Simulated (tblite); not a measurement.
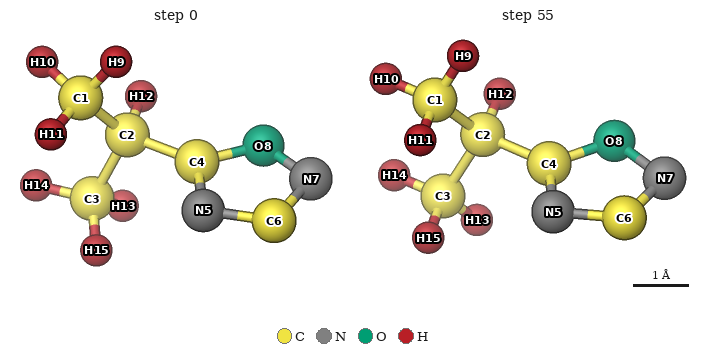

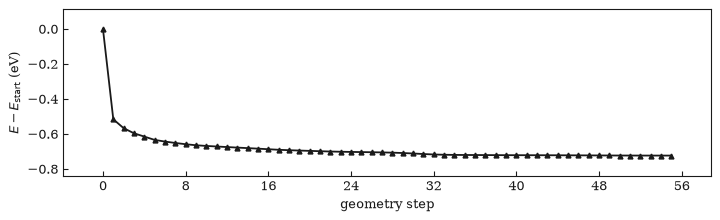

First and last geometry of a relaxation of C5H7N2O (multiplicity 2), with the history of the run. Style: ball-and-stick. Shown from a free direction.

Method: tblite 0.8.0, GFN2-xTB geometry optimisation, gas phase. 

**What do the curves and the structures tell?**

It converged. H15 moves most after the best rigid fit: 0.45 Å. By element the largest moves are H 0.45 Å, O 0.09 Å, C 0.09 Å, N 0.07 Å. Near-neighbour distances that change, for instance: N7–O8 1.272 → 1.391 Å, C6–N7 1.343 → 1.286 Å, C1–C2 1.484 → 1.529 Å, C4–N5 1.343 → 1.307 Å. Among the angles between lasting bonds that change: C2–C4–O8 129.8° → 120.6°, N5–C6–N7 108.2° → 116.5°, C4–O8–N7 113.3° → 106.4°. After 55 geometry steps the energy has fallen by 0.723 eV. The run took 0.24 s on 1 thread of Arm Neoverse V2 (shared host).
